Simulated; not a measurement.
# Decaying states in the gap of BTe2AsO2, part 3 of 4

Aim: relax a made-up compound, BTe2AsO2, and see how good a tunnel barrier it would be. It is built by putting Te for part of the O in the BAsO4 structure of space group I-4, with the volume rescaled by atomic radii. The parent structure comes from the Materials Project.

PBE DFT, plane waves, PAW files (the session's first sound run).

So far, gap on path (eV): step 3 (the bulk crystal and its band edges) 0.992.

The structure was built from a prototype and need not be the compound's stable phase.

### Step 5. Decaying states in the gap, plane (010), k-mesh 6×6×4

Level of this step: PBE DFT, plane waves, PAW files; complex bands by layer matching along the plane's normal.

The same for the (010) plane, at (0, 0), (0.1198, 0.4375) and (0, -0.5), to see how the decay depends on direction.

Input file input.yaml:

```yaml
crystal:
  lattice:
    - [5.200422922, 0.0, 0.0]
    - [4.228965479, 4.614810093, 0.0]
    - [-1.85898679, -0.745876911, 5.812870069]
  atoms:
    - { symbol: B, position: [0.7646639807, 0.4661117524, 0.8017159193] }
    - { symbol: As, position: [0.1196361484, 0.9660376889, 0.0137697176] }
    - { symbol: O, position: [0.568773197, 0.6520893979, 0.9851584677] }
    - { symbol: O, position: [0.0825886433, 0.1872129965, 0.8432788632] }
    - { symbol: Te, position: [0.8156886479, 0.7652508005, 0.6545178091] }
    - { symbol: Te, position: [0.3986493828, 0.4632973637, 0.4515592231] }
kpoints:
  mp_grid: { grid: [6, 6, 4] }
scf:
  occupations: { method: fixed }
hamiltonian:
  xc: pbe
output:
  eigenvalues: true
  transmission:
    leads: [[0, 0]]
    kpoints: [[0.0, 0.0], [0.1198, 0.4375], [0.0, -0.5]]
    e_range: [-1.0, 1.99]
    de: 0.05
```

Run with:

```sh
dft run input.yaml --threads 2 --pin off --max-ram 4096MiB --backend cpu --events-out ev --progress --plain --runs-dir out
```

Numbers of over 12 decimals in the logs are rounded to 6 here.

The program printed:

```text
[...]
Crystal: 6 atoms, lattice volume = 139.503 Å³
Basis set: ecut = 420 eV, 2739 PW (Γ)
Bands: 38, of which v1, the nominal top of the filled ones, is band 31 counted from 1 (30 counted from 0)
Symmetry: 1 space group operations
[...]
k-points: 76 of 144 (time reversal used)
[...]
SCF iter   1: F=—  HF=-20106.589282 eV  |F-HF|=—  |Δ(HF+E_count)|=         —  Δρ=4.10e-3  dr2=3.68e-2  ethr=1.77e-3  ⟨swp⟩=5.2  Hψ=10301  notcnv=0  defer=370
[...]
SCF iter   9: F=-20106.583071 eV  HF=-20106.583071 eV  |F-HF|=1.91e-8  |Δ(HF+E_count)|=   1.73e-7  Δρ=4.50e-6  dr2=3.10e-8  ethr=1.61e-10  ⟨swp⟩=11.0  Hψ=11692  notcnv=0
SCF 1 converged in 9 iterations: F = -20106.583071 eV  dr2 = 3.10e-8
[...]
transmission: 8 of 24 steps passed
transmission: 16 of 24 steps passed
transmission: 24 of 24 steps passed
SCF converged after 9 iterations
Free energy (F): -20106.583071 eV
[...]
Internal energy: -20106.583071 eV  (E = F + TS)
E sigma→0 (E₀):  -20106.583071 eV
Fermi energy:    6.132418 eV
[...]
--- Band table (eV; the first three rows and the last of 76) ---
  k-point 0: bands = [... 27 lower, 4.0647, 4.0781, 4.7979, 5.2039, 7.7354, 8.3826, 9.0642, 9.3854, ... 3 higher]
  k-point 1: bands = [... 27 lower, 3.7067, 4.2512, 4.7840, 5.2033, 7.4796, 8.1103, 8.8734, 9.4255, ... 3 higher]
  k-point 2: bands = [... 27 lower, 3.5258, 4.2048, 4.8222, 5.1922, 7.2246, 7.9169, 8.8090, 9.3451, ... 3 higher]
  k-point 75: bands = [... 27 lower, 3.7653, 4.0536, 4.5509, 5.8481, 7.7801, 8.4640, 9.0139, 9.4687, ... 3 higher]
--- Transmission ---
  basis      : 209 plane waves across, 8 finite elements along
  points     : 3, as listed
[...]
crystal 0  : Te2B1O2As1, at the sites [0, 0], period 5.8129 Å: whole cells are its period
[...]
channels       : 0.000000e0 a spin
[...]
slowest decay  : 0.2884 /Å at (0.0000, -0.5000)
```

Elapsed: 18 s, on 2 threads of AMD EPYC 9R45, shared host; peak memory 0.81 GiB.

This step gave:

```
gap on the k-mesh                                         : 1.018 eV
level to which the leads are filled                       : 0.5091 eV from the Fermi level
decay constant at the filling level, zone centre          : 0.3761 Å⁻¹
decay constant at the filling level, slowest listed point : 0.2884 Å⁻¹
```

K parallel (0, 0); values up to 1.5 1/Å, a degenerate pair printed once or twice; energies at which all values exceed this have no row. Im kz of the slowest decaying states against energy, zero at the highest filled level on the SCF mesh:

| energy (eV) | decay 1 (Å⁻¹) | decay 2 (Å⁻¹) | decay 3 (Å⁻¹) | decay 4 (Å⁻¹) |
| --- | --- | --- | --- | --- |
| -1.000 | 0.245 | 0.316 | 0.423 | 0.671 |
| -0.500 | 0.433 | 0.454 | 0.629 | 0.656 |
| 0.000 | 0.442 | 0.476 | 0.563 | 0.713 |
| 0.500 | 0.376 | 0.421 | 0.493 | 0.521 |
| 1.000 | 0.148 | 0.390 | 0.511 | 0.518 |
| 1.500 | 0.267 | 0.509 | 0.562 | 0.592 |

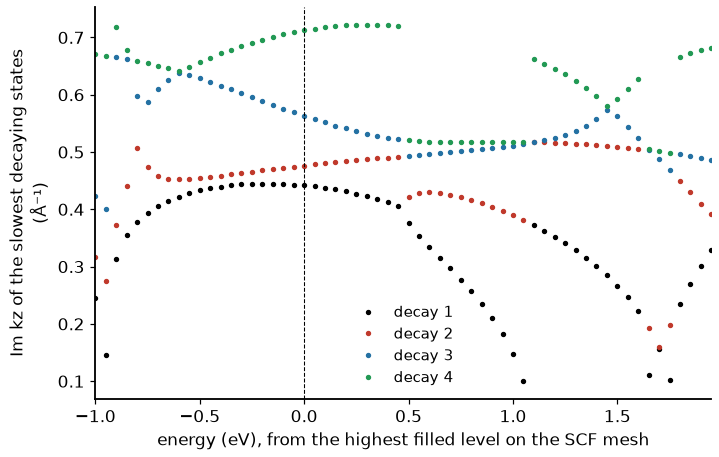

Im kz of the slowest decaying states against energy.

K parallel (0.1198, 0.4375); values up to 1.5 1/Å, a degenerate pair printed once or twice; energies at which all values exceed this have no row. Table of Im kz of the slowest decaying states by energy, zero at the highest filled level on the SCF mesh:

| energy (eV) | decay 1 (Å⁻¹) | decay 2 (Å⁻¹) | decay 3 (Å⁻¹) | decay 4 (Å⁻¹) |
| --- | --- | --- | --- | --- |
| -1.000 | 0.270 | 0.363 | 0.383 | 0.653 |
| -0.500 | 0.0138 | 0.375 | 0.418 | 0.567 |
| 0.000 | 0.167 | 0.394 | 0.425 | 0.511 |
| 0.500 | 0.323 | 0.354 | 0.416 | 0.478 |
| 1.000 | 0.376 | 0.408 | 0.450 | 0.573 |
| 1.500 | 0.196 | 0.339 | 0.415 | 0.462 |

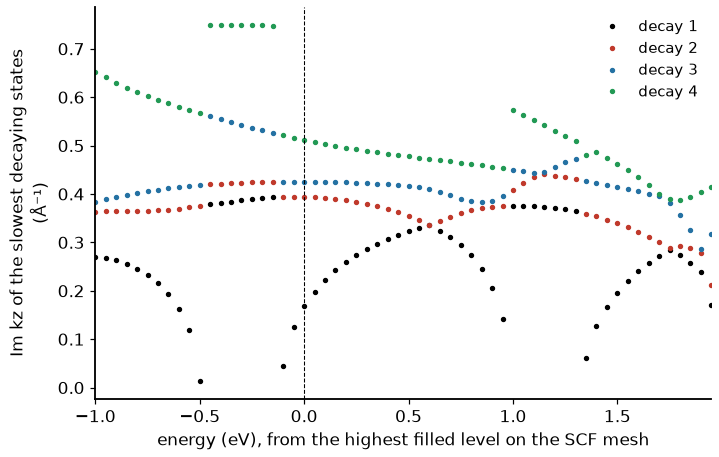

Im kz of the slowest decaying states, plotted against energy.

K parallel (0, -0.5); values up to 1.5 1/Å, a degenerate pair printed once or twice; energies at which all values exceed this have no row. Im kz of the slowest decaying states against energy, zero at the highest filled level on the SCF mesh:

| energy (eV) | decay 1 (Å⁻¹) | decay 2 (Å⁻¹) | decay 3 (Å⁻¹) | decay 4 (Å⁻¹) |
| --- | --- | --- | --- | --- |
| -1.000 | 0.315 | 0.320 | 0.717 | 0.723 |
| -0.500 | 0.131 | 0.360 | 0.369 | 0.658 |
| 0.000 | 0.00676 | 0.384 | 0.395 | 0.567 |
| 0.500 | 0.288 | 0.398 | 0.409 | 0.434 |
| 1.000 | 0.325 | 0.340 | 0.509 | 0.623 |
| 1.500 | 0.156 | 0.276 | 0.432 | 0.434 |

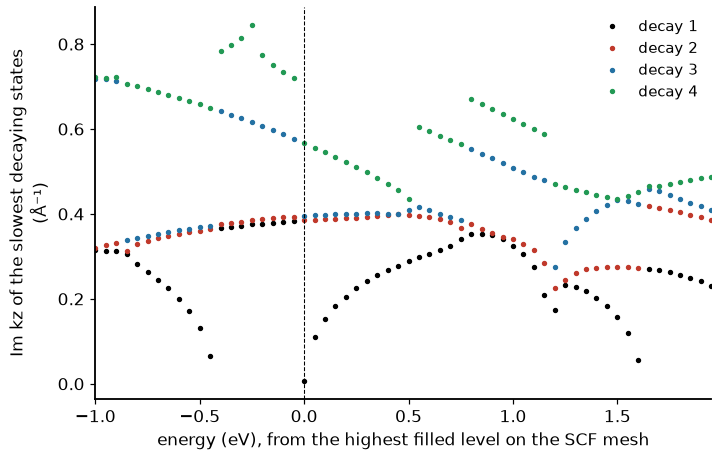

Im kz of the slowest decaying states, plotted against energy.

At the listed wavevectors the last open channel is at -0.05 eV and the next at +1.00 eV on the grid. At +0.50 eV, the grid energy nearest the filling level (the middle of the gap on the SCF mesh), the slowest state at the listed wavevectors decays with κ = 0.288 Å⁻¹, its amplitude falling by e over 3.5 Å; the first such run, plane (100), gave 0.297 Å⁻¹.

### Step 6. Band edges at another level

This step: PBE DFT, plane waves, PAW files, spin-orbit coupling.

The edges again with spin-orbit coupling, at the same atoms.

Input file input.yaml:

```yaml
crystal:
  lattice:
    - [-2.4194039533, 3.4040099258, 4.662598219]
    - [4.4475754245, -2.6248610294, 5.4862276997]
    - [1.4794298849, 1.684886961, -4.1488124686]
  atoms:
    - { symbol: B, position: [0.2307757331, 0.8017159193, 0.5663799] }
    - { symbol: As, position: [0.0856738373, 0.0137697176, 0.133405866] }
    - { symbol: O, position: [0.2208625949, -0.0148415323, 0.5539316647] }
    - { symbol: O, position: [0.2698016398, 0.8432788632, 0.9258675065] }
    - { symbol: Te, position: [0.5809394484, 0.6545178091, 0.470206457] }
    - { symbol: Te, position: [0.8619467465, 0.4515592231, -0.1497913941] }
kpoints:
  mp_grid: { grid: [6, 6, 6] }
  band_path: { path: [VBM, CBM], npoints: 30 }
scf:
  occupations: { method: fixed }
hamiltonian:
  xc: pbe
  pseudopotentials: { kind: paw_fr }
output:
  eigenvalues: true
magnetization:
  noncollinear: true
  spin_orbit: true
```

The program printed:

```text
[...]
non-collinear run that drives no moment, with spin-orbit: no starting moment large enough to seed its density (crystal.atoms[].spin), no starting occupations that ask for one, no magnetisation constraint and no magnetic field, so the semilocal B_xc is pinned to zero
Crystal: 6 atoms, lattice volume = 139.503 Å³
Basis set: ecut = 420 eV, 2739 PW (Γ)
Bands: 76, of which v1, the nominal top of the filled ones, is band 62 counted from 1 (61 counted from 0)
Symmetry: 1 space group operations + 1 with time reversal
[...]
k-points: 112 of 216 (time reversal used)
Projection manifold: j_resolved (fully-relativistic pseudo-atomic orbitals)
[...]
SCF iter   1: F=—  HF=-20114.411111 eV  |F-HF|=—  |Δ(HF+E_count)|=         —  Δρ=5.26e-2  dr2=8.44e0  dr2_m=0.00e0 (ungated)  ethr=3.10e-3  |M|=0.00e0 ∫|m|=0.00e0 μB  |m|>n=0.0e0 m-floor=0.0e0 τ_xc=0.0e0  β_m=0.30  ⟨swp⟩=5.3  Hψ=33767  notcnv=0  defer=1065
[...]
spin=Noncollinear: Resta preconditioning applied to the charge; magnetization (m_x, m_y, m_z) channels mix plain (no charge-response kernel on spin).
SCF iter   2: F=—  HF=-20112.992954 eV  |F-HF|=—  |Δ(HF+E_count)|=    1.42e0  Δρ=3.13e-2  dr2=3.10e0  dr2_m=0.00e0 (ungated)  ethr=3.10e-3  |M|=0.00e0 ∫|m|=0.00e0 μB  |m|>n=0.0e0 m-floor=0.0e0 τ_xc=0.0e0  β_m=0.49  ⟨swp⟩=3.1  Hψ=12734  notcnv=0  defer=1115
[...]
SCF iter  12: F=-20112.148830 eV  HF=-20112.148830 eV  |F-HF|=7.82e-9  |Δ(HF+E_count)|=   1.11e-7  Δρ=3.11e-6  dr2=1.54e-8  dr2_m=0.00e0 (ungated)  ethr=1.61e-10  |M|=0.00e0 ∫|m|=0.00e0 μB  |m|>n=0.0e0 m-floor=0.0e0 τ_xc=0.0e0  ⟨swp⟩=13.8  Hψ=38314  notcnv=0
SCF 1 converged in 12 iterations: F = -20112.148830 eV  dr2 = 1.54e-8
[...]
SCF converged after 12 iterations
Magnetization: |M| = 0.0000 μB,  M = (+0.0000, +0.0000, +0.0000) μB
Absolute magnetization: 0.0000 μB (∫|m|)
  site 0: m = (+0.0000, +0.0000, +0.0000) μB, |m| = 0.0000 μB  (R = 0.58 Å)
  site 1: m = (+0.0000, +0.0000, +0.0000) μB, |m| = 0.0000 μB  (R = 0.74 Å)
  site 2: m = (+0.0000, +0.0000, +0.0000) μB, |m| = 0.0000 μB  (R = 0.58 Å)
  site 3: m = (+0.0000, +0.0000, +0.0000) μB, |m| = 0.0000 μB  (R = 0.58 Å)
  site 4: m = (+0.0000, +0.0000, +0.0000) μB, |m| = 0.0000 μB  (R = 1.03 Å)
  site 5: m = (+0.0000, +0.0000, +0.0000) μB, |m| = 0.0000 μB  (R = 0.99 Å)
Free energy (F): -20112.148830 eV
[...]
Internal energy: -20112.148830 eV  (E = F + TS)
E sigma→0 (E₀):  -20112.148830 eV
Fermi energy:    6.143449 eV
[...]
--- Band table (eV; the first three rows and the last of 112) ---
  k-point 0: bands = [... 58 lower, 4.7784, 4.7784, 5.2493, 5.2493, 7.7274, 7.7274, 8.3872, 8.3872, ... 10 higher]
  k-point 1: bands = [... 58 lower, 4.6348, 4.7550, 5.5049, 5.6544, 7.5078, 7.7109, 7.9600, 8.1018, ... 10 higher]
  k-point 2: bands = [... 58 lower, 4.6229, 4.7463, 5.6661, 5.8861, 7.4135, 7.5299, 8.2250, 8.3361, ... 10 higher]
  k-point 111: bands = [... 58 lower, 4.4584, 4.4584, 5.7081, 5.7081, 7.2916, 7.2916, 7.7663, 7.7663, ... 10 higher]
```

Wall time 4.7 min (2 threads); peak memory 2.1 GiB; 9.3 min of CPU time.

Numbers from this step:

```yaml
free_energy: -20112.1488 eV
fermi_energy: 6.143 eV
gap_on_the_k_mesh: 0.9287 eV
gap_on_path: 0.8915 eV, by band count; negative where bands overlap
direct_gap_on_path: 1.127 eV
edge_places_on_path: 0, 2.570 1/A along the path
```

Electronic bands along the path, in eV, zero at the Fermi level (highest filled level under fixed occupations); v1 is the highest filled band, c1 the lowest empty one:

| point | v4 | v3 | v2 | v1 | c1 | c2 | c3 | c4 |
| --- | --- | --- | --- | --- | --- | --- | --- | --- |
| VBM | -1.80 | -1.73 | -0.05 | 0.02 | 1.14 | 1.16 | 2.00 | 2.05 |
| CBM | -1.63 | -1.52 | -0.47 | -0.38 | 0.91 | 1.09 | 1.95 | 2.10 |

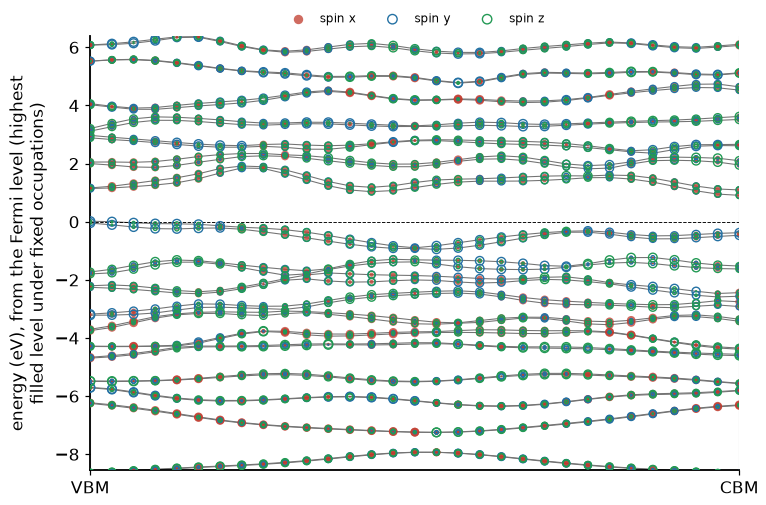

Electronic bands along the path; dots are coloured as in the legend, and their area grows with the weight.

The searched edges give 0.892 eV, under the 0.929 eV of the mesh, which misses an edge.

Between step 3 and this run (PBE spin-orbit) the value for the gap on path moves from 0.992 eV to 0.892 eV.

[end of part 3 of 4]

[Logs are printed without paths, hosts, clocks, repeated set-up lines and the standing remarks that a program may print on its own settings, such as how far it seeks lower states.]

[Hosts, paths, dates, database ids (printed as entryN), source tags and the programs' standing remarks are cut or masked in the printed files.]
